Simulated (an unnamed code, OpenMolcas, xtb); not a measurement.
**Loss of F2: COF2 → CO + F2**

Species: COF2 (carbonyl fluoride) `O=C(F)F`, singlet; CO (carbon monoxide), singlet; F2 (fluorine), singlet. 

Shapes, held fixed at every level: PBE0-D4/def2-TZVP. Programs: unnamed code, OpenMolcas 26.06, xtb 6.7.1. Electronic energies: no zero-point or thermal term.

```csv
level,kind,ΔE (kJ/mol)
GFN2-xTB,semi-empirical,+598.6
HF/STO-3G,Hartree–Fock,+263.9
HF/3-21G,Hartree–Fock,+439.1
r2SCAN/STO-3G,meta-GGA,+352.8
B3LYP/STO-3G,global hybrid,+321.6
wB97M-V/STO-3G,range-separated hybrid,+314.8
wB97X/STO-3G,range-separated hybrid,+317.2
CCSDT(Q)/STO-3G,coupled cluster or CI,+165.1
B3LYP/6-31G* (spherical functions),global hybrid,+530.4
```

B3LYP/6-31G* (spherical functions) gives ΔE = +530.4 kJ/mol; the levels span +165.1 to +598.6. GFN2-xTB strays far from the other rows. The median of the levels is +321.6. No measured value is set beside it here. Rows in sets without polarisation functions are far from converged.

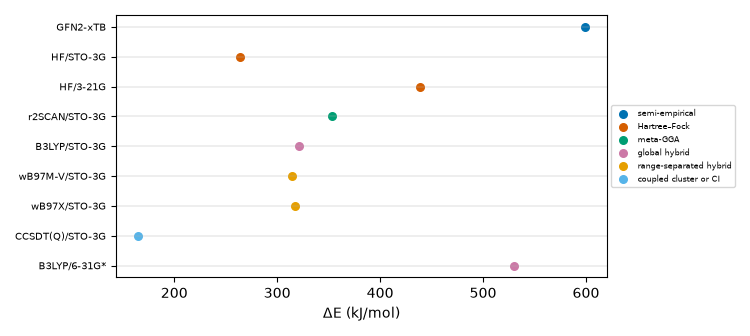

The values of the table, level by level.
